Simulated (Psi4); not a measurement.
**GaNH₃ (charge −1): property calculation**

The run: property calculation of GaNH₃, charge −1. Method and program: TPSSh/6-31G, UKS, dispersion D4, ddCOSMO solvent chlorobenzene (Psi4 1.11).

The geometry is that of the parent species in another charge or spin state. The geometry comes from this level: PBE0-D4/def2-TZVP.

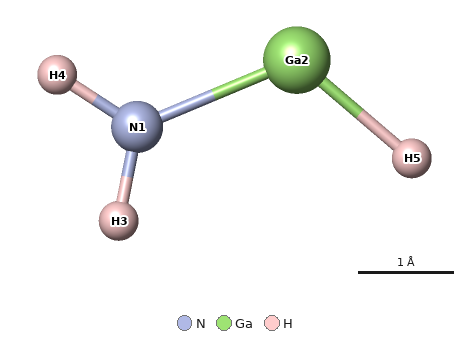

**Figure 1.** The structure as given in the input (ball-and-stick view, seen on its broad side; atoms are numbered from 1 in the order of the input). Sticks mark near contacts.

### Input (gah3n.inp)
```
memory 1600 mb

molecule geom {
  -1 1
  N     -0.211900    -0.684000     0.064700
  Ga     0.815500     0.782900     0.417000
  H     -0.946800    -0.701300    -0.625100
  H     -0.115200    -1.569300     0.532000
  H      0.508200     2.097900    -0.430100
  symmetry c1
  no_reorient
  no_com
}

set basis 6-31G
set reference uks
set scf_type pk
set ddx true
set ddx_model cosmo
set ddx_solvent chlorobenzene
set ddx_radii_set uff

energy_value, wavefunction = energy('tpssh-d4', return_wfn=True)
oeprop(wavefunction, 'MULTIPOLE(3)', 'DIPOLE')
```

Machine: 1 thread of Intel Xeon (Sapphire Rapids), 16 GiB of memory available, shared host.

Run as:
```bash
psi4 -i gah3n.inp -o gah3n.out -n 1
```

### Log
```
Psi4 1.11 release

  PCM or DDX continuum solvation does not make use of molecular symmetry: further calculations in C1 point group.

   => Loading Basis Set <=

    Name: 6-31G
    Role: ORBITAL
    Keyword: BASIS

   => TPSSH-D4(BJ,EEQ)ATM: Empirical Dispersion <=

        a1 =       0.442870
        a2 =       4.602305
       alp =      16.000000
        s6 =       1.000000
        s8 =       1.858977
        s9 =       1.000000
        ga =       3.000000
        gc =       2.000000
        wf =       6.000000

         ---------------------------------------------------------
                                   SCF
                              UKS Reference
                        1 Threads,   1525 MiB Core
         ---------------------------------------------------------

  ==> Geometry <==

    Molecular point group: c1
    Full point group: C1

    Geometry (in Angstrom), charge = -1, multiplicity = 1:

       Center              X                  Y                   Z               Mass
    ------------   -----------------  -----------------  -----------------  -----------------
         N           -0.211900000000    -0.684000000000     0.064700000000    14.003074004430
         GA           0.815500000000     0.782900000000     0.417000000000    68.925573500000
         H           -0.946800000000    -0.701300000000    -0.625100000000     1.007825032230
         H           -0.115200000000    -1.569300000000     0.532000000000     1.007825032230
         H            0.508200000000     2.097900000000    -0.430100000000     1.007825032230

  Running in c1 symmetry.

  Rotational constants: A =      2.50631  B =      0.15319  C =      0.14438 [cm^-1]
  Rotational constants: A =  75137.37565  B =   4592.50390  C =   4328.36809 [MHz]
  Nuclear repulsion =   95.419926874908640

  Charge       = -1
  Multiplicity = 1
  Electrons    = 42
  Nalpha       = 21
  Nbeta        = 21

  ==> Algorithm <==

  SCF Algorithm Type is PK.
  DIIS enabled.
  MOM disabled.
  Fractional occupation disabled.
  Guess Type is SAD.
  Energy threshold   = 1.00e-06
  Density threshold  = 1.00e-06
  Integral threshold = 1.00e-12

  ==> Primary Basis <==

  Basis Set: 6-31G
    Blend: 6-31G
    Number of shells: 22
    Number of basis functions: 44
    Number of Cartesian functions: 44
    Spherical Harmonics?: false
    Max angular momentum: 2

  ==> DFT Potential <==

   => LibXC <=

    Version 7.1.2

   => Composite Functional: TPSSH-D4BJEEQATM <=

    TPSSh-d4bjeeqatm Hyb-GGA Exchange-Correlation Functional

    Deriv               =              1
    GGA                 =           TRUE
    Meta                =           TRUE

    Exchange Hybrid     =           TRUE
    MP2 Hybrid          =          FALSE

   => Exchange Functionals <=

    0.9000   Tao, Perdew, Staroverov & Scuseria

   => Exact (HF) Exchange <=

    0.1000               HF

   => Correlation Functionals <=

    1.0000   Tao, Perdew, Staroverov & Scuseria

   => LibXC Density Thresholds  <==

    XC_HYB_MGGA_XC_TPSSH:  1.00E-15

   => Molecular Quadrature <=

    Radial Scheme          =       TREUTLER
    Pruning Scheme         =           NONE
    Nuclear Scheme         =       TREUTLER

    Blocking Scheme        =         OCTREE
    BS radius alpha        =              1
    Pruning alpha          =              1
    Radial Points          =             75
    Spherical Points       =            302
    Total Points           =         109442
    Total Blocks           =            880
    Max Points             =            256
    Max Functions          =             44
    Weights Tolerance      =       1.00E-15

  +----------------------------------------------------------------+
  |                                                                |
  |                        888      888 Y8b    d8Y                 |
  |                        888      888  Y8b  d8Y                  |
  |                        888      888   Y8888Y                   |
  |                    .d88888  .d88888    Y88Y                    |
  |                   d88  888 d88  888    d88b                    |
  |                   888  888 888  888   d8888b                   |
  |                   Y88b 888 Y88b 888  d8Y  Y8b                  |
  |                     Y88888   Y88888 d8Y    Y8b                 |
  |                                                                |
  |                              |
  |                         Version: 0.7.0                         |
  |                                                                |
  +----------------------------------------------------------------+
    enable_fmm              = True
    eta                     = 0.1
    fmm_local_lmax          = 6
    fmm_multipole_lmax      = 9
    incore                  = False
    jacobi_n_diis           = 20
    lmax                    = 9
    logfile                 =
    maxiter                 = 100
    n_lebedev               = 302
    n_proc                  = 1
    shift                   = -1.0
    solvent_kappa           = 0.0
    solvent_epsilon         = 5.6968
    solvent_epsilon_optical = 2.32
    tol                     = 1e-08

    DDX numerical integration setup:

    dft_block_scheme     = ATOMIC
    dft_nuclear_scheme   = BECKE
    dft_pruning_scheme   = ROBUST
    dft_radial_points    = 35
    dft_radial_scheme    = BECKE
    dft_spherical_points = 110

    Cavity sphere setup (in Angstrom):

    Charge       X            Y            Z          Radius
    ------   ----------   ----------   ----------   ----------
      7.00    -0.211900    -0.684000     0.064700     2.013000
     31.00     0.815500     0.782900     0.417000     2.410650
      1.00    -0.946800    -0.701300    -0.625100     1.587300
      1.00    -0.115200    -1.569300     0.532000     1.587300
      1.00     0.508200     2.097900    -0.430100     1.587300

    Cavity sphere setup (in Bohr):

    Charge       X            Y            Z          Radius
    ------   ----------   ----------   ----------   ----------
      7.00    -0.400433    -1.292573     0.122265     3.804019
     31.00     1.541072     1.479467     0.788016     4.555468
      1.00    -1.789193    -1.325265    -1.181268     2.999562
      1.00    -0.217696    -2.965547     1.005334     2.999562
      1.00     0.960359     3.964456    -0.812771     2.999562

  ==> Integral Setup <==

  Using in-core PK algorithm.
   Calculation information:
      Number of atoms:                   5
      Number of AO shells:              22
      Number of primitives:             68
      Number of atomic orbitals:        44
      Number of basis functions:        44

      Integral cutoff                 1.00e-12
      Number of threads:                 1

  Performing in-core PK
  Using 981090 doubles for integral storage.
  We computed 31246 shell quartets total.
  Whereas there are 32131 unique shell quartets.

  ==> DiskJK: Disk-Based J/K Matrices <==

    J tasked:                  Yes
    K tasked:                  Yes
    wK tasked:                  No
    Memory [MiB]:              871
    Schwarz Cutoff:          1E-12

  Cached 100.0% of DFT collocation blocks in 0.267 [GiB].

  Minimum eigenvalue in the overlap matrix is 7.9272349465E-04.
  Reciprocal condition number of the overlap matrix is 1.7490651492E-04.
    Using symmetric orthogonalization.

  ==> Pre-Iterations <==

  SCF Guess: Superposition of Atomic Densities via on-the-fly atomic UHF (no occupation information).

   -------------------------
    Irrep   Nso     Nmo
   -------------------------
     A         44      44
   -------------------------
    Total      44      44
   -------------------------

  ==> Iterations <==

                        Total Energy        Delta E     RMS |[F,P]|

   @UKS iter SAD: -1977.61405714206489   -1.97761e+03   0.00000e+00
   @UKS iter   1: -1978.79281404578614   -1.17876e+00   7.29526e-02 ADIIS/DIIS
   @UKS iter   2: -1927.68006791339553    5.11127e+01   1.60790e-01 ADIIS
   @UKS iter   3: -1979.46318375193323   -5.17831e+01   6.23162e-02 ADIIS/DIIS
   @UKS iter   4: -1980.85288644477987   -1.38970e+00   1.65978e-02 ADIIS/DIIS
   @UKS iter   5: -1981.03518045815213   -1.82294e-01   8.93879e-03 ADIIS/DIIS
   @UKS iter   6: -1981.11057755590264   -7.53971e-02   9.16114e-04 ADIIS/DIIS
   @UKS iter   7: -1981.11158049037022   -1.00293e-03   2.67231e-04 ADIIS/DIIS
   @UKS iter   8: -1981.11161502672599   -3.45364e-05   1.33603e-05 DIIS
   @UKS iter   9: -1981.11161568407852   -6.57353e-07   4.10884e-06 DIIS
   @UKS iter  10: -1981.11161574432936   -6.02508e-08   1.39304e-06 DIIS
   @UKS iter  11: -1981.11161575266919   -8.33984e-09   3.23819e-07 DIIS
  Energy and wave function converged.

  ==> Post-Iterations <==

   Electrons on quadrature grid:
      Nalpha   =   20.9999956383 ; deviation = -4.362e-06
      Nbeta    =   20.9999956383 ; deviation = -4.362e-06
      Ntotal   =   41.9999912766 ; deviation = -8.723e-06

   @Spin Contamination Metric:   3.552713679E-14
   @S^2 Expected:                0.000000000E+00
   @S^2 Observed:                3.552713679E-14
   @S   Expected:                0.000000000E+00
   @S   Observed:                0.000000000E+00

    Orbital Energies [Eh]
    ---------------------

    Alpha Occupied:

       1A   -372.130051     2A    -45.588672     3A    -40.316585
       4A    -40.315200     5A    -40.314549     6A    -14.193415
       7A     -5.296349     8A     -3.578854     9A     -3.574258
      10A     -3.572171    11A     -0.765663    12A     -0.625878
      13A     -0.622725    14A     -0.621856    15A     -0.618812
      16A     -0.617248    17A     -0.414696    18A     -0.367948
      19A     -0.260814    20A     -0.190708    21A     -0.110827

    Alpha Virtual:

      22A      0.002037    23A      0.045654    24A      0.094339
      25A      0.109443    26A      0.180047    27A      0.186252
      28A      0.198556    29A      0.247082    30A      0.315653
      31A      0.769155    32A      0.886824    33A      0.893628
      34A      0.971563    35A      0.992534    36A      1.056714
      37A      1.242720    38A      1.562177    39A      2.512523
      40A      2.539632    41A      2.541081    42A      2.608934
      43A      2.718929    44A     67.173804

    Beta Occupied:

       1A   -372.130051     2A    -45.588672     3A    -40.316585
       4A    -40.315200     5A    -40.314549     6A    -14.193415
       7A     -5.296349     8A     -3.578854     9A     -3.574258
      10A     -3.572171    11A     -0.765663    12A     -0.625878
      13A     -0.622725    14A     -0.621856    15A     -0.618812
      16A     -0.617248    17A     -0.414696    18A     -0.367948
      19A     -0.260814    20A     -0.190708    21A     -0.110827

    Beta Virtual:

      22A      0.002037    23A      0.045654    24A      0.094339
      25A      0.109443    26A      0.180047    27A      0.186252
      28A      0.198556    29A      0.247082    30A      0.315653
      31A      0.769155    32A      0.886824    33A      0.893628
      34A      0.971563    35A      0.992534    36A      1.056714
      37A      1.242720    38A      1.562177    39A      2.512523
      40A      2.539632    41A      2.541081    42A      2.608934
      43A      2.718929    44A     67.173804

    Final Occupation by Irrep:
              A
    DOCC [    21 ]
    SOCC [     0 ]
    NA   [    21 ]
    NB   [    21 ]

  @UKS Final Energy: -1981.11161575266919

   => Energetics <=

    Nuclear Repulsion Energy =             95.4199268749086400
    One-Electron Energy =               -2960.6029744803872745
    Two-Electron Energy =                 959.3471943610405788
    DFT Exchange-Correlation Energy =     -75.1717999419857961
    Empirical Dispersion Energy =          -0.0035217914464452
    VV10 Nonlocal Energy =                  0.0000000000000000
    DD Solvation Energy =                 -0.1004407747989155
    Total Energy =                      -1981.1116157526691950

  UHF NO Occupations:
  HONO-2 :   19  A 2.0000000
  HONO-1 :   20  A 2.0000000
  HONO-0 :   21  A 2.0000000
  LUNO+0 :   22  A 0.0000000
  LUNO+1 :   23  A 0.0000000
  LUNO+2 :   24  A 0.0000000
  LUNO+3 :   25  A 0.0000000

Computation Completed

Properties will be evaluated at   0.000000,   0.000000,   0.000000 [a0]

Properties computed using the SCF density matrix

 Multipole Moments:

 ------------------------------------------------------------------------------------
     Multipole            Electronic (a.u.)      Nuclear  (a.u.)        Total (a.u.)
 ------------------------------------------------------------------------------------

 L = 1.  Multiply by 2.5417464519 to convert [e a0] to [Debye]
 Dipole X            :        -46.8281203           43.9236602           -2.9044601
 Dipole Y            :        -38.2589548           36.4890997           -1.7698551
 Dipole Z            :        -26.2483877           24.2956419           -1.9527459
 Magnitude           :                                                    3.9219245

 ------------------------------------------------------------------------------------

	total time  =         10 seconds =       0.17 minutes

Properties will be evaluated at   0.000000,   0.000000,   0.000000 [a0]
OEProp: No title given, name of density matrix used for the following properties is 'SCF alpha density'

 Multipole Moments:

 ------------------------------------------------------------------------------------
     Multipole            Electronic (a.u.)      Nuclear  (a.u.)        Total (a.u.)
 ------------------------------------------------------------------------------------

 L = 1.  Multiply by 2.5417464519 to convert [e a0] to [Debye]
 Dipole X            :        -46.8281203           43.9236602           -2.9044601
 Dipole Y            :        -38.2589548           36.4890997           -1.7698551
 Dipole Z            :        -26.2483877           24.2956419           -1.9527459
 Magnitude           :                                                    3.9219245

 L = 2.  Multiply by 1.3450342976 to convert [e a0^2] to [Debye ang]
 Quadrupole XX       :       -109.5526791           78.9152745          -30.6374046
 Quadrupole XY       :        -83.8787604           81.1260496           -2.7527108
 Quadrupole XZ       :        -44.5276430           38.4174456           -6.1101974
 Quadrupole YY       :       -131.2469075          105.8163835          -25.4305240
 Quadrupole YZ       :        -31.8144681           30.3968072           -1.4176610
 Quadrupole ZZ       :        -50.3024310           22.4213650          -27.8810660
 Traceless XX        :        -12.5186733            9.8642668           -2.6544064
 Traceless YY        :        -34.2129017           36.7653759            2.5524742
 Traceless ZZ        :         46.7315749          -46.6296427            0.1019322

 L = 3.  Multiply by 0.7117614979 to convert [e a0^3] to [Debye ang^2]
 Octupole XXX        :       -223.4996249          108.1550842         -115.3445408
 Octupole XXY        :       -135.1845893          106.7437888          -28.4408005
 Octupole XXZ        :        -94.4188879           53.6690465          -40.7498414
 Octupole XYY        :       -146.1793149          109.9208458          -36.2584691
 Octupole XYZ        :        -59.4912933           50.8926594           -8.5986339
 Octupole XZZ        :        -72.5947514           27.5415393          -45.0532120
 Octupole YYY        :       -198.6301703          119.1710320          -79.4591383
 Octupole YYZ        :        -61.9790337           48.8919522          -13.0870815
 Octupole YZZ        :        -52.9653913           26.1168997          -26.8484915
 Octupole ZZZ        :        -83.3706302           14.0129668          -69.3576634

 ------------------------------------------------------------------------------------

 Multipole Moments:

 ------------------------------------------------------------------------------------
     Multipole            Electronic (a.u.)      Nuclear  (a.u.)        Total (a.u.)
 ------------------------------------------------------------------------------------

 L = 1.  Multiply by 2.5417464519 to convert [e a0] to [Debye]
 Dipole X            :        -46.8281203           43.9236602           -2.9044601
 Dipole Y            :        -38.2589548           36.4890997           -1.7698551
 Dipole Z            :        -26.2483877           24.2956419           -1.9527459
 Magnitude           :                                                    3.9219245

 ------------------------------------------------------------------------------------

    Psi4 run time: 0:00:10.83
```

### Key numbers

| quantity | value |
| --- | --- |
| outcome | converged |
| total energy | −1981.111616 hartree |
| dispersion energy | −0.003522 hartree |
| solvation energy | −0.100441 hartree |
| basis functions | 44 |
| HOMO | −3.02 eV |
| LUMO | 0.06 eV |
| wall time | 12 s |
| peak memory | 0.53 GiB |
